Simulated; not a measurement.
# 2H-MoTe₂ bilayer, 3R (AB): electron bands

2H-MoTe₂ bilayer, 3R (AB); a = 3.505 Å in the plane. The plot shows bands calculated with the PBE functional (a plane-wave cutoff of 420 eV and 18 × 18 × 1 k-points). Zero is the top of the valence band.

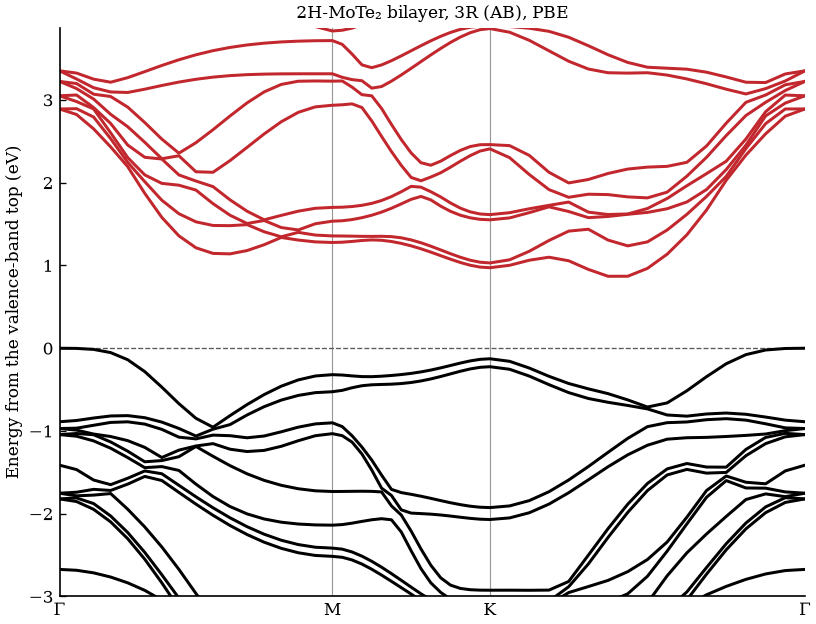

## Questions

1. Where on the path is the highest filled state?
2. Where is the bottom of the conduction band?
3. Is the gap on this path direct, and how large is it?

## Answers

1. At Γ.
2. Between K and Γ (about 38 % of the way from K).
3. Indirect, 0.87 eV; the smallest vertical gap is 1.10 eV.

Spin–orbit coupling is left out.

Measured cost: 54 s on 4 threads of Intel Xeon at 2.50GHz (Skylake/Cascade Lake), shared host (SCF, bands and DOS, PBE-D3(BJ), Te2Mo, 6 atoms, k-mesh 18×18×1, cutoff 420 eV).
